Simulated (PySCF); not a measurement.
```xyz
14
charge 0, multiplicity 1
O    -3.5029    0.5779    0.1363
N    -2.9286   -0.4671   -0.0716
O    -3.4667   -1.5358   -0.2552
C    -1.4616   -0.4354   -0.1053
C    -0.8083    0.7744    0.1066
C     0.5802    0.8047    0.0733
C     1.2863   -0.3755   -0.1717
Cl    3.0101   -0.3372   -0.2149
C     0.6214   -1.5858   -0.3829
C    -0.7671   -1.6159   -0.3488
H    -1.3977    1.6721    0.2941
H     1.1232    1.7366    0.2355
H     1.1961   -2.4934   -0.5721
H    -1.3252   -2.5385   -0.5085
```

Describe the molecule in this file.

Formula C6H4ClNO2. Its SMILES string is `O=[N+]([O-])c1ccc(Cl)cc1`. Independent rings (smallest set): 1 of 6 members, 1 of them aromatic. Among its groups: C–Cl bond. The point group is C2v. All atoms lie on one plane. Coordination: 1 N trigonal planar; 6 C trigonal planar.

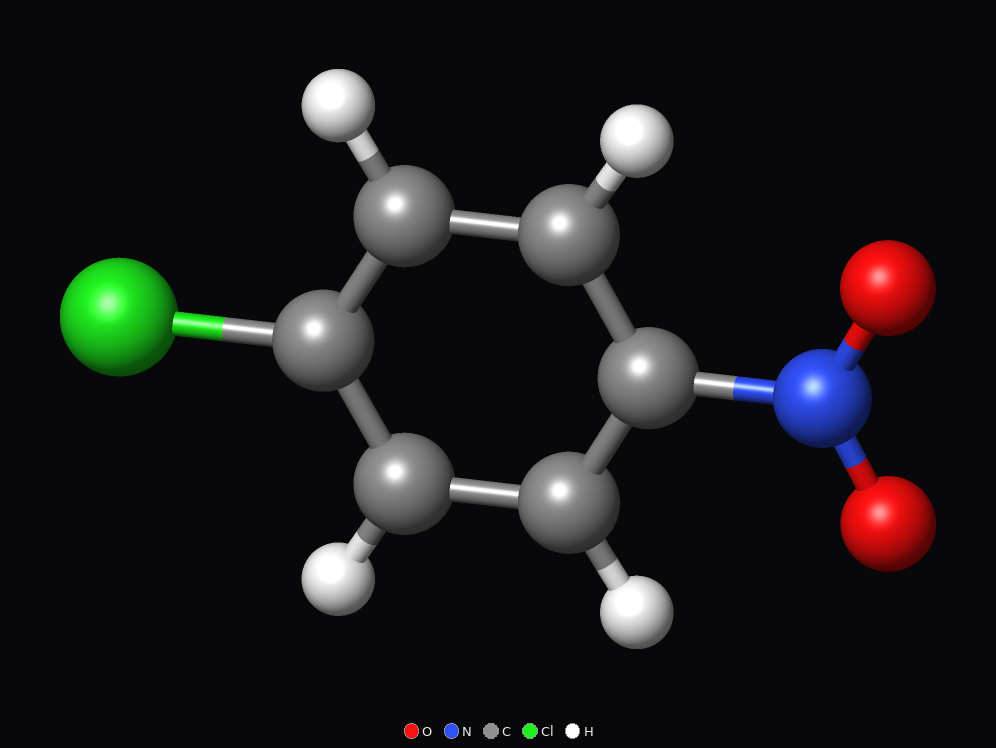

The picture comes from a calculation with PySCF.

Time and hardware: the wB97X-D/pcSseg-1 NMR shielding run behind this (14 atoms in its input) took 35 s of wall time on one thread of Arm Neoverse V1, with a peak memory of 1.2 GiB. The host was shared, so the time is rough.
